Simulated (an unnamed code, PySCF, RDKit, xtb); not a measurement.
# C6H7BrO: which of the isomers drawn lies lowest?

Which of a sample of isomers of C6H7BrO is the most stable in the gas at 298.15 K, and what are its properties? The sample is small against all isomers, and the most stable one of this formula need not be in it.

The funnel: GFN2-xTB relaxations, single points with a density functional, relaxations at B3LYP/def2-SVP, harmonic vibrations (at GFN2-xTB), and a last energy at a higher level. All values are calculated.

## (1) Candidates

Isomers were taken from a list of plausible structures; this is a sample, not all of them. That gives 14 candidates.

| label | SMILES | spin |
| --- | --- | --- |
| c018 | C[C@@H]1CC(=C=O)[C@@H]1Br | singlet |
| c086 | C=C=C(C=O)CCBr | singlet |
| c111 | C=C[C@@H]1COC=C1Br | singlet |
| c129 | COC1=CC(Br)=CC1 | singlet |
| c185 | CO[C@@H]1C=CC=C1Br | singlet |
| c219 | C=C1[C@@H](Br)[C@@H]1CC=O | singlet |
| c427 | Cc1occ(Br)c1C | singlet |
| c454 | O[C@@H]1C=CC=C(Br)C1 | singlet |
| c470 | C#C[C@@H]1CO[C@@H]1CBr | singlet |
| c510 | C=C(C=O)C(=C)CBr | singlet |
| c564 | C=C(/C=C\Br)C(C)=O | singlet |
| c585 | C=C1C[C@H](Br)CC1=O | singlet |
| c737 | O=C[C@]12C[C@H](C1)[C@@H]2Br | singlet |
| c906 | C=C(Br)/C=C/C(C)=O | singlet |

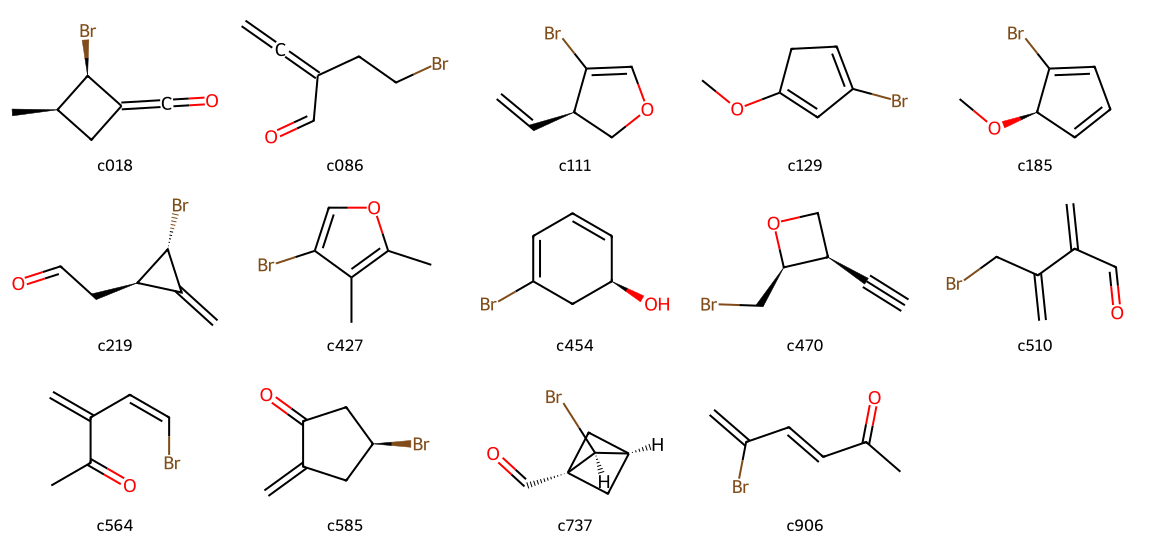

Structural formulas of the candidates.

Candidates are built by distance geometry, with a force field where one applies, in up to four conformers (letters a to d).

## (2) Search with GFN2-xTB

All 31 starts are relaxed the same way. One of them, c906a (taken from a list of plausible isomers, embedded by distance geometry and MMFF94), in full:

Contents of start.xyz:

```xyz
15
c906a
C      0.444291    -0.395655    -3.818490
C      0.641746    -0.854227    -2.583741
C     -0.316701    -0.454470    -1.515244
C     -0.250995    -0.811818    -0.242044
C     -1.287071    -0.324724     0.782644
C     -1.185752    -0.769320     2.158299
Br     2.065013    -1.951213    -2.190852
O     -2.198683     0.405200     0.389112
H      1.142531    -0.680186    -4.631384
H     -0.341234     0.293278    -4.087415
H     -1.103745     0.198288    -1.793308
H      0.509383    -1.442572     0.218069
H     -1.847232    -1.622783     2.376558
H     -0.171695    -1.098290     2.398248
H     -1.457897     0.070585     2.814277
```

Command:

```bash
$ xtb start.xyz --gfn 2 --opt
```

The log of the run, cut to the lines that bear on the results:

```text
* xtb version 6.7.1
[...]
          :  # basis functions                  45          :
[...]
          :  # electrons                        44          :
[...]
          :  Hamiltonian                  GFN2-xTB          :
[...]
          :  net charge                          0          :
          :  unpaired electrons                  0          :
[...]
   *** convergence criteria satisfied after 14 iterations ***
[...]
   *** GEOMETRY OPTIMIZATION CONVERGED AFTER 22 ITERATIONS ***
[...]
   *** convergence criteria satisfied after 3 iterations ***
[...]
         ::                     SUMMARY                     ::
         :::::::::::::::::::::::::::::::::::::::::::::::::::::
         :: total energy             -24.502566036888 Eh    ::
         :: gradient norm              0.000266723582 Eh/a0 ::
         :: HOMO-LUMO gap              2.515307658938 eV    ::
         ::.................................................::
         :: SCC energy               -24.824165041852 Eh    ::
         :: -> isotropic ES            0.031506582059 Eh    ::
         :: -> anisotropic ES          0.000105938488 Eh    ::
         :: -> anisotropic XC          0.009331224341 Eh    ::
         :: -> dispersion             -0.010890159974 Eh    ::
         :: repulsion energy           0.321599004964 Eh    ::
         :: add. restraining           0.000000000000 Eh    ::
         :: total charge              -0.000000000000 e     ::
         :::::::::::::::::::::::::::::::::::::::::::::::::::::
[...]
        22        2.0000           -0.4054206             -11.0321 (HOMO)
        23                         -0.3129848              -8.5167 (LUMO)
[...]
          | TOTAL ENERGY              -24.502566036888 Eh   |
          | GRADIENT NORM               0.000266723582 Eh/α |
          | HOMO-LUMO GAP               2.515307658938 eV   |
           -------------------------------------------------
[...]
```

## (3) What the search left

31 of the 31 relaxations converged; 1 ended on a minimum already found. 30 distinct structures remain, the lowest 22 here:

| label | start | SMILES after | spin | energy (kcal/mol) |
| --- | --- | --- | --- | --- |
| c427a | drawn | Cc1occ(Br)c1C | singlet | 0.0 |
| c585b | drawn | C=C1C[C@H](Br)CC1=O | singlet | 16.1 |
| c585a | drawn | C=C1C[C@H](Br)CC1=O | singlet | 16.2 |
| c129a | drawn | COC1=CC(Br)=CC1 | singlet | 20.9 |
| c129b | drawn | COC1=CC(Br)=CC1 | singlet | 22.9 |
| c454a | drawn | O[C@@H]1C=CC=C(Br)C1 | singlet | 27.4 |
| c018b | drawn | C[C@@H]1CC(=C=O)[C@@H]1Br | singlet | 30.2 |
| c111a | drawn | C=C[C@@H]1COC=C1Br | singlet | 32.4 |
| c111c | drawn | C=C[C@@H]1COC=C1Br | singlet | 33.2 |
| c111b | drawn | C=C[C@@H]1COC=C1Br | singlet | 33.4 |
| c185a | drawn | CO[C@@H]1C=CC=C1Br | singlet | 36.2 |
| c906a | drawn | C=C(Br)/C=C/C(C)=O | singlet | 39.7 |
| c906b | drawn | C=C(Br)/C=C/C(C)=O | singlet | 41.9 |
| c564b | drawn | C=C(/C=C\Br)C(C)=O | singlet | 45.2 |
| c564a | drawn | C=C(/C=C\Br)C(C)=O | singlet | 45.6 |
| c510a | drawn | C=C(C=O)C(=C)CBr | singlet | 50.5 |
| c510b | drawn | C=C(C=O)C(=C)CBr | singlet | 52.8 |
| c510c | drawn | C=C(C=O)C(=C)CBr | singlet | 53.6 |
| c737a | drawn | O=C[C@]12C[C@H](C1)[C@@H]2Br | singlet | 53.9 |
| c086a | drawn | C=C=C(C=O)CCBr | singlet | 53.9 |
| c737b | drawn | O=C[C@]12C[C@H](C1)[C@@H]2Br | singlet | 54.7 |
| c086c | drawn | C=C=C(C=O)CCBr | singlet | 54.8 |

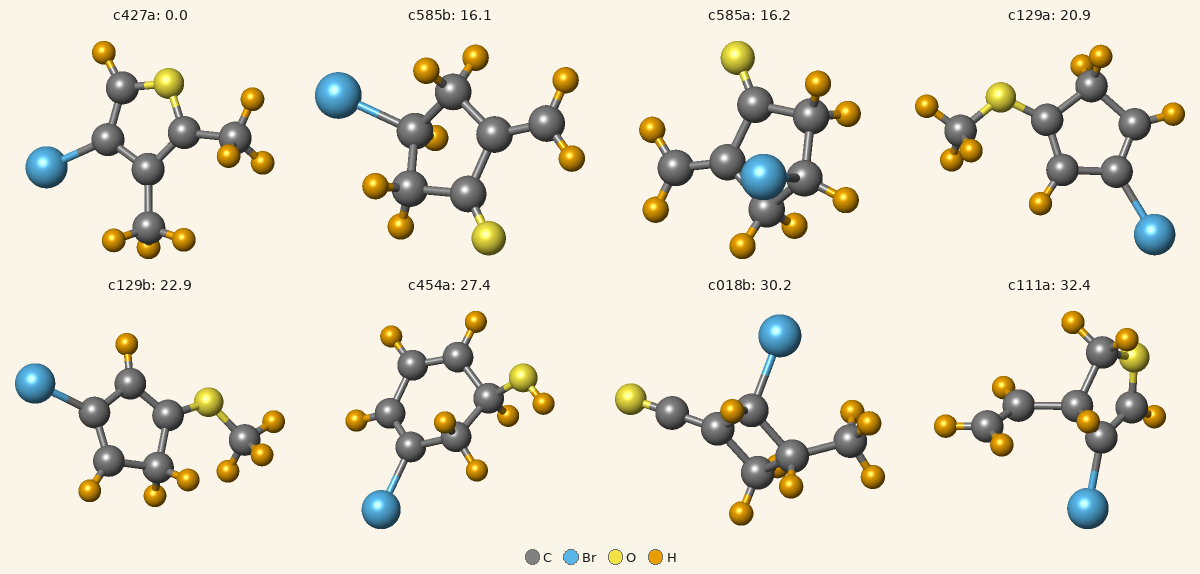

The 8 lowest minima that did not fall apart, with their GFN2-xTB energies in kcal/mol.

## (4) Second filter: single points

A choice of the minima (the low ones first, few conformers of a pattern, up to a cap) and the lowest that fell apart get a single point at r2SCAN-D4/def2-SVP on the tight-binding geometry, and one at HF/STO-3G for comparison. The lowest singlets are also tried as triplets at the same geometry (label ending in t). The first, c427a:

Contents of input.yaml:

```yaml
crystal:
  periodic: [false, false, false]
  atoms:
    - {symbol: C, position_ang: [-2.249691, 1.889566, -0.226060]}
    - {symbol: C, position_ang: [-0.932227, 1.263401, 0.066506]}
    - {symbol: C, position_ang: [1.073272, 1.223945, 0.921213]}
    - {symbol: C, position_ang: [0.885332, 0.026718, 0.302311]}
    - {symbol: C, position_ang: [-0.422170, 0.038010, -0.261430]}
    - {symbol: C, position_ang: [-1.051927, -1.067620, -1.030537]}
    - {symbol: Br, position_ang: [2.117820, -1.388629, 0.203386]}
    - {symbol: O, position_ang: [-0.029049, 1.977825, 0.779935]}
    - {symbol: H, position_ang: [-3.059659, 1.299502, 0.199946]}
    - {symbol: H, position_ang: [-2.409856, 1.965053, -1.300338]}
    - {symbol: H, position_ang: [-2.272282, 2.885952, 0.206234]}
    - {symbol: H, position_ang: [1.902365, 1.629466, 1.464244]}
    - {symbol: H, position_ang: [-1.120062, -1.963931, -0.414551]}
    - {symbol: H, position_ang: [-2.048614, -0.785464, -1.357025]}
    - {symbol: H, position_ang: [-0.447175, -1.311089, -1.903459]}
basis:
  gaussian: {orbitals: def2-SVP}
hamiltonian: {xc: r2scan, dispersion: d4}
scf: {lower_state_search: off}
```

Command:

```bash
$ dft run input.yaml --threads 4 --pin off --max-ram 7830MiB --events-out events.jsonl --progress --plain --runs-dir runs
```

The log of the run, cut to the lines that bear on the results:

```text
Warning: RAYON_NUM_THREADS=4 ignored (pool sized by the plan → 4); use --threads N
Functional definition: r2SCAN
  name "r2SCAN"
[...]
1842 factors; their error is unknown
[...]
mean field -78409.39129605 eV, -2881.4919823356 hartree, gradient 5.4e-6 eV, S^2 0.000000; 0 other end points of the search recorded, 0 dependent functions left out
reference -78409.39130659 eV, -2881.4919827228 hartree; 43, 43 occupied and 122, 122 virtual orbitals, 1842 factors
Total energy: -78409.50414675 eV, -2881.4961295224 hartree
Checks for a lower state left out: stability, starts, cluster_reference, orbital_swaps, neighbouring_geometries, increment
```

Wall time 3 s (4 threads of Arm Neoverse V1, shared host); peak memory 0.24 GiB.

Relative energies in kcal/mol, each column from its lowest structure that stays in one piece:

| label | SMILES | spin | GFN2-xTB | HF/STO-3G | r2SCAN-D4/def2-SVP |
| --- | --- | --- | --- | --- | --- |
| c427a | Cc1occ(Br)c1C | singlet | 0.0 | 0.0 | 0.0 |
| c585a | C=C1C[C@H](Br)CC1=O | singlet | 16.2 | 15.5 | 1.2 |
| c585b | C=C1C[C@H](Br)CC1=O | singlet | 16.1 | 14.5 | 1.6 |
| c454a | O[C@@H]1C=CC=C(Br)C1 | singlet | 27.4 | 33.7 | 16.4 |
| c129a | COC1=CC(Br)=CC1 | singlet | 20.9 | 26.4 | 20.0 |
| c129b | COC1=CC(Br)=CC1 | singlet | 22.9 | 29.6 | 23.3 |
| c585at | C=C1C[C@H](Br)CC1=O | triplet | – | – | 68.4 |
| c427at | Cc1occ(Br)c1C | triplet | – | – | 89.4 |

## (5) Third filter: density-functional geometries

3 candidates are relaxed at B3LYP/def2-SVP (chosen among the lowest in one piece, one conformer a pattern). The first, c427a:

Contents of input.yaml:

```yaml
crystal:
  periodic: [false, false, false]
  atoms:
    - symbol: C
      position_ang: [-2.249691, 1.889566, -0.226060]
    - symbol: C
      position_ang: [-0.932227, 1.263401, 0.066506]
    - symbol: C
      position_ang: [1.073272, 1.223945, 0.921213]
    - symbol: C
      position_ang: [0.885332, 0.026718, 0.302311]
    - symbol: C
      position_ang: [-0.422170, 0.038010, -0.261430]
    - symbol: C
      position_ang: [-1.051927, -1.067620, -1.030537]
    - symbol: Br
      position_ang: [2.117820, -1.388629, 0.203386]
    - symbol: O
      position_ang: [-0.029049, 1.977825, 0.779935]
    - symbol: H
      position_ang: [-3.059659, 1.299502, 0.199946]
    - symbol: H
      position_ang: [-2.409856, 1.965053, -1.300338]
    - symbol: H
      position_ang: [-2.272282, 2.885952, 0.206234]
    - symbol: H
      position_ang: [1.902365, 1.629466, 1.464244]
    - symbol: H
      position_ang: [-1.120062, -1.963931, -0.414551]
    - symbol: H
      position_ang: [-2.048614, -0.785464, -1.357025]
    - symbol: H
      position_ang: [-0.447175, -1.311089, -1.903459]
basis:
  gaussian:
    orbitals: def2-SVP
hamiltonian:
  xc: {name: B3LYP}
scf:
  lower_state_search: "off"
relax:
  f_tol: 0.006
```

Command:

```bash
$ dft run input.yaml --threads 4 --pin off --max-ram 7830MiB --events-out events.jsonl --progress --plain --runs-dir runs
```

The log of the run, cut to the lines that bear on the results:

```text
Warning: RAYON_NUM_THREADS=4 ignored (pool sized by the plan → 4); use --threads N
[...]
Functional definition: B3LYP
  name "B3LYP"
[...]
1859 factors; integrals over basis functions are off by at most 3.0e-4 eV
[...]
mean field -78415.12173329 eV, -2881.7025720198 hartree, gradient 7.7e-6 eV, S^2 0.000000; 0 other end points of the search recorded, 0 dependent functions left out
[...]
Atom 11 at     1.911003     1.667352     1.486269 Å, force    -0.000735     0.001138    -0.000139 eV/Å
Atom 12 at    -1.136852    -2.004122    -0.436110 Å, force     0.000619     0.000560     0.000138 eV/Å
Atom 13 at    -2.065420    -0.805290    -1.369662 Å, force    -0.000043    -0.000341     0.000299 eV/Å
Atom 14 at    -0.464594    -1.343480    -1.934679 Å, force     0.000003     0.000490     0.000216 eV/Å
Dipole moment:    -0.302593     0.093666    -0.089225 e Å
Checks for a lower state left out: stability, starts, cluster_reference, orbital_swaps, neighbouring_geometries, increment
```

Wall time 19 s (4 threads of Arm Neoverse V1, shared host); peak memory 0.5 GiB.

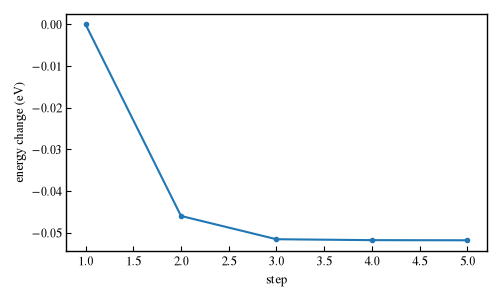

Energy along the run, all evaluated steps.

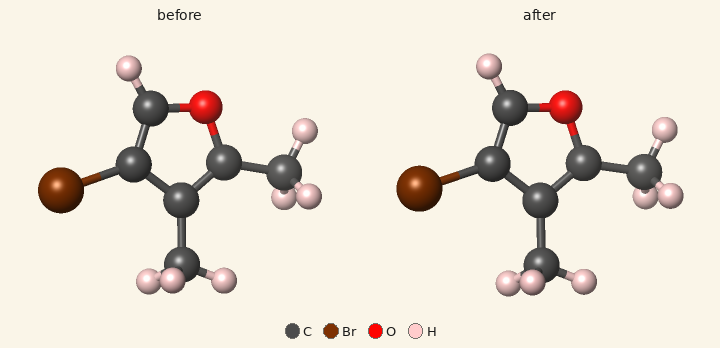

Before and after, at one scale.

After the run. Bond lengths: C1–C2 1.493 Å, C3–C4 1.365 Å, C2–C5 1.373 Å, C4–C5 1.440 Å, C5–C6 1.496 Å, C4–Br7 1.884 Å, C2–O8 1.365 Å, C3–O8 1.355 Å, C1–H9 1.103 Å, C1–H10 1.103 Å, C1–H11 1.099 Å, C3–H12 1.086 Å, C6–H13 1.103 Å, C6–H14 1.100 Å, C6–H15 1.103 Å. Some angles: C1–C2–C5 133.1°, C1–C2–O8 116.7°, C5–C2–O8 110.3°, C3–C4–C5 107.6°, C3–C4–Br7 126.3°, C5–C4–Br7 126.0°, C4–C3–O8 109.1°, C2–C5–C4 104.7°, C2–C5–C6 128.1°, C4–C5–C6 127.2°.

## (6) Ranking at B3LYP/def2-SVP

| label | spin | r2SCAN-D4/def2-SVP (kcal/mol) | B3LYP/def2-SVP, relaxed (kcal/mol) | time |
| --- | --- | --- | --- | --- |
| c427a | singlet | 0.0 | 0.0 | 19 s |
| c585a | singlet | 1.2 | 1.4 | 35 s |
| c454a | singlet | 16.4 | 15.7 | 30 s |

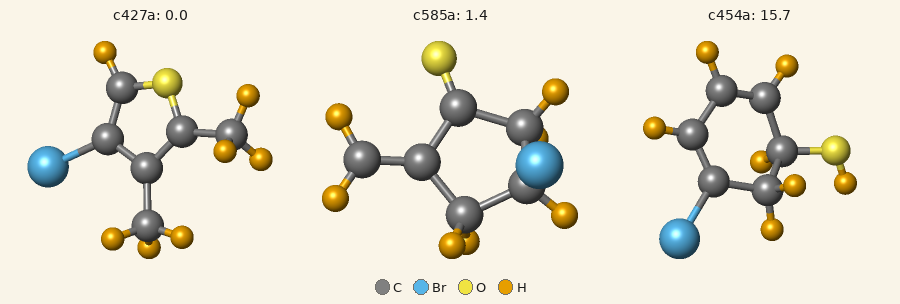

The relaxed structures, with energies at B3LYP/def2-SVP in kcal/mol.

## (7) Vibrations and thermal terms

The lowest few in one piece go on as finalists. In this search the thermal terms come from GFN2-xTB at its own nearest minimum. The first, c427a:

Contents of start.xyz:

```xyz
15
c427a
C     -2.249121     1.899479    -0.221731
C     -0.935459     1.248308     0.057901
C      1.087838     1.228287     0.930747
C      0.909915     0.024706     0.312551
C     -0.410082     0.020832    -0.263681
C     -1.054268    -1.084800    -1.039560
Br     2.161249    -1.381535     0.226411
O     -0.031938     1.975571     0.777815
H     -3.090056     1.332174     0.210382
H     -2.437134     1.998225    -1.303631
H     -2.259003     2.906999     0.217353
H      1.911003     1.667352     1.486269
H     -1.136852    -2.004122    -0.436110
H     -2.065420    -0.805290    -1.369662
H     -0.464594    -1.343480    -1.934679
```

Command:

```bash
$ xtb start.xyz --gfn 2 --ohess tight
```

The log of the run, cut to the lines that bear on the results:

```text
[...]
         ::                     SUMMARY                     ::
         :::::::::::::::::::::::::::::::::::::::::::::::::::::
         :: total energy             -24.565844424058 Eh    ::
         :: gradient norm              0.000033656478 Eh/a0 ::
         :: HOMO-LUMO gap              4.481766275484 eV    ::
         ::.................................................::
         :: SCC energy               -24.862382756065 Eh    ::
         :: -> isotropic ES            0.013429156582 Eh    ::
         :: -> anisotropic ES          0.000683587022 Eh    ::
         :: -> anisotropic XC          0.005051582654 Eh    ::
         :: -> dispersion             -0.012061169092 Eh    ::
         :: repulsion energy           0.296538332007 Eh    ::
         :: add. restraining           0.000000000000 Eh    ::
         :: total charge               0.000000000000 e     ::
         :::::::::::::::::::::::::::::::::::::::::::::::::::::
[...]
          | TOTAL ENERGY              -24.565844424069 Eh   |
          | TOTAL ENTHALPY            -24.444096390569 Eh   |
          | TOTAL FREE ENERGY         -24.487140254779 Eh   |
          | GRADIENT NORM               0.000033767171 Eh/α |
[...]
```

## (8) Thermal terms of the finalists

As xtb prints them, at 298.15 K, with its own treatment of low modes:

| label | SMILES | spin | lowest mode (cm⁻¹) | zero-point (kcal/mol) | G − E (kcal/mol) |
| --- | --- | --- | --- | --- | --- |
| c427a | Cc1occ(Br)c1C | singlet | 24i | 70.8 | 49.4 |
| c585a | C=C1C[C@H](Br)CC1=O | singlet | 58 | 71.0 | 49.9 |
| c454a | O[C@@H]1C=CC=C(Br)C1 | singlet | 82 | 70.8 | 49.7 |

c427a keeps an imaginary mode, a small one that points to a nearly free motion; the harmonic terms are rough for it.

## (9) The final energy

Each finalist gets a single point at CCSD(T)/def2-SVP + MP2/def2-TZVPP - MP2/def2-SVP.

c427a, CCSD(T)/def2-SVP:

Contents of input.yaml:

```yaml
crystal:
  periodic: [false, false, false]
  atoms:
    - {symbol: C, position_ang: [-2.249121, 1.899479, -0.221731]}
    - {symbol: C, position_ang: [-0.935459, 1.248308, 0.057901]}
    - {symbol: C, position_ang: [1.087838, 1.228287, 0.930747]}
    - {symbol: C, position_ang: [0.909915, 0.024706, 0.312551]}
    - {symbol: C, position_ang: [-0.410082, 0.020832, -0.263681]}
    - {symbol: C, position_ang: [-1.054268, -1.084800, -1.039560]}
    - {symbol: Br, position_ang: [2.161249, -1.381535, 0.226411]}
    - {symbol: O, position_ang: [-0.031938, 1.975571, 0.777815]}
    - {symbol: H, position_ang: [-3.090056, 1.332174, 0.210382]}
    - {symbol: H, position_ang: [-2.437134, 1.998225, -1.303631]}
    - {symbol: H, position_ang: [-2.259003, 2.906999, 0.217353]}
    - {symbol: H, position_ang: [1.911003, 1.667352, 1.486269]}
    - {symbol: H, position_ang: [-1.136852, -2.004122, -0.436110]}
    - {symbol: H, position_ang: [-2.065420, -0.805290, -1.369662]}
    - {symbol: H, position_ang: [-0.464594, -1.343480, -1.934679]}
basis:
  gaussian:
    orbitals: def2-SVP
correlation:
  method: ccsd_t
  frozen_orbitals: {C: 1, H: 0, O: 1, Br: 9}
```

Command:

```bash
$ dft run input.yaml --threads 4 --pin off --max-ram 7830MiB --events-out events.jsonl --progress --plain --runs-dir runs
```

The log of the run, cut to the lines that bear on the results:

```text
Warning: RAYON_NUM_THREADS=4 ignored (pool sized by the plan → 4); use --threads N
Functional definition: HF
  name "HF"
[...]
1678 factors; integrals over basis functions are off by at most 1.3e-3 eV
[...]
mean field -78314.11550422 eV, -2877.9906615661 hartree, gradient 1.3e-6 eV, S^2 0.000000; 0 other end points of the search recorded, 0 dependent functions left out; unrestricted orbitals would lower it
16 core orbitals not correlated: weight in the atoms' cores, before any rotation towards them, 1.000 or more for the frozen orbitals, at most 0.000 for the correlated occupied ones
reference -78314.11550422 eV, -2877.9906615661 hartree; 27, 27 occupied and 122, 122 virtual orbitals, 1678 factors
second order -33.25529166 eV of doubles, -0.00000000 eV of singles
cycle   1  -33.41005628 eV  change   -1.5e-1 eV  update   1.3e-1
[...]
cycle   9  -34.47502060 eV  change   -5.5e-5 eV  update   5.1e-5
perturbative correction -1.25781677 eV, -0.0462239137 hartree
Total energy: -78349.84834159 eV, -2879.3038191190 hartree
```

Wall time 94 s (4 threads of Arm Neoverse V1, shared host); peak memory 1.9 GiB.

## (10) c427a at MP2/def2-TZVPP

input.yaml: that of step 9 with these lines changed.

```diff
@@ -19,6 +19,4 @@
 basis:
-  gaussian:
-    orbitals: def2-SVP
-correlation:
-  method: ccsd_t
-  frozen_orbitals: {C: 1, H: 0, O: 1, Br: 9}
+  gaussian: {orbitals: def2-TZVPP}
+total_charge: 0
+correlation: {method: mp2, frozen_orbitals: {C: 1, H: 0, O: 1, Br: 9}}
```

Command:

```bash
$ dft run input.yaml --threads 4 --pin off --max-ram 7830MiB --events-out events.jsonl --progress --plain --runs-dir runs
```

The log of the run, cut to the lines that bear on the results:

```text
Warning: RAYON_NUM_THREADS=4 ignored (pool sized by the plan → 4); use --threads N
[... 2 set-up lines as earlier in the session ...]
[...]
2239 factors; integrals over basis functions are off by at most 1.1e-3 eV
[...]
mean field -78332.00845491 eV, -2878.6482153755 hartree, gradient 1.8e-6 eV, S^2 0.000000; 0 other end points of the search recorded, 0 dependent functions left out; unrestricted orbitals would lower it
16 core orbitals not correlated: weight in the atoms' cores, before any rotation towards them, 1.000 or more for the frozen orbitals, at most 0.000 for the correlated occupied ones
reference -78332.00845491 eV, -2878.6482153755 hartree; 27, 27 occupied and 320, 320 virtual orbitals, 2239 factors
second order -40.52829566 eV of doubles, -0.00000000 eV of singles
Total energy: -78372.53675057 eV, -2880.1376027700 hartree
```

It took 18 s on 4 threads of Arm Neoverse V1, shared host; peak memory 1.5 GiB.

[end of part 1 of 2]
